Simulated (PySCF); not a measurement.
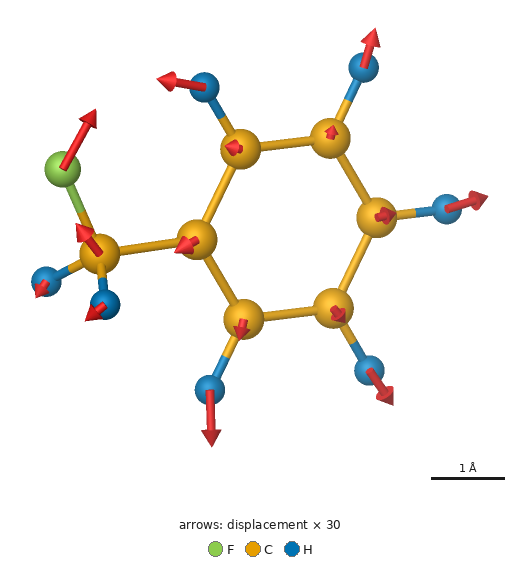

A relaxation of C7H7F. The starting structure is drawn; red arrows show the displacements, magnified 30 times. The two geometries are superimposed by the best rigid fit.

Style: ball-and-stick. Shown at a tilt.

The start comes from GFN2-xTB.

Level of theory: PBE0-D3(BJ)/def2-SVP geometry optimisation, gas phase (PySCF). 

> Describe the change and its energy.

The energy falls by 3.83 kJ/mol in 5 geometry steps. Largest force component: 0.53 eV/Å at the start, 0.014 eV/Å at the end. The F atom moves most after the best rigid fit: 0.032 Å. Largest moves by element: F 0.032 Å, H 0.027 Å, C 0.020 Å. Some distances before and after: C–H 1.080 → 1.093 Å, C–C 1.385 → 1.395 Å, C–H 1.097 → 1.105 Å.

The PBE0-D3(BJ)/def2-SVP geometry optimisation behind this (15 atoms in its input) needed 51 s (wall time) on one thread (processor not recorded).
